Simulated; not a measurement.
# F on the Pd(111) surface

F atoms on one face of a Pd(111) slab of four planes, one for every nine atoms of the outermost plane. The atoms were relaxed with PBE. Deeper planes are drawn paler.

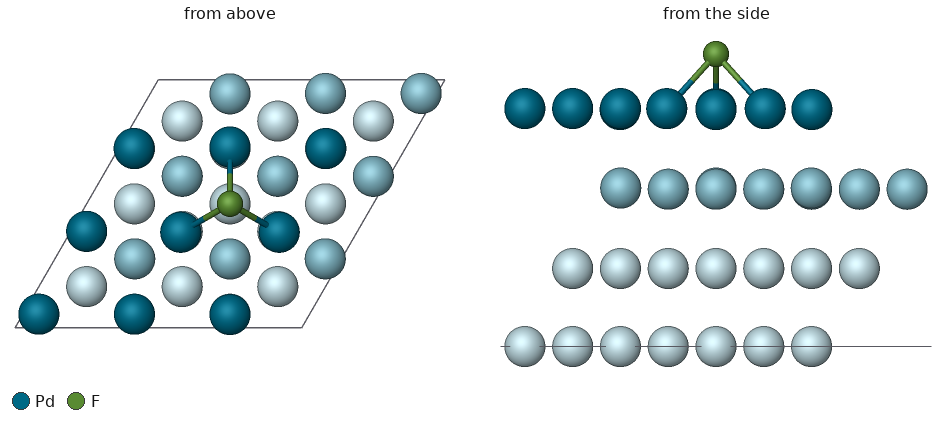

Each F sits in a hollow between three atoms, 1.58 Å above the outermost plane of Pd, with F–Pd distances of 2.27 Å. No atom of the second plane lies below it, which makes it the fcc hollow. Whether another site would be lower in energy isn't told by this run.

Cost of the run (relaxation of atoms, PBE, Pd36F, 37 atoms, k-mesh 4×4×1, cutoff 420 eV): 36 min of wall time on 4 threads of Arm Neoverse V1, shared host.
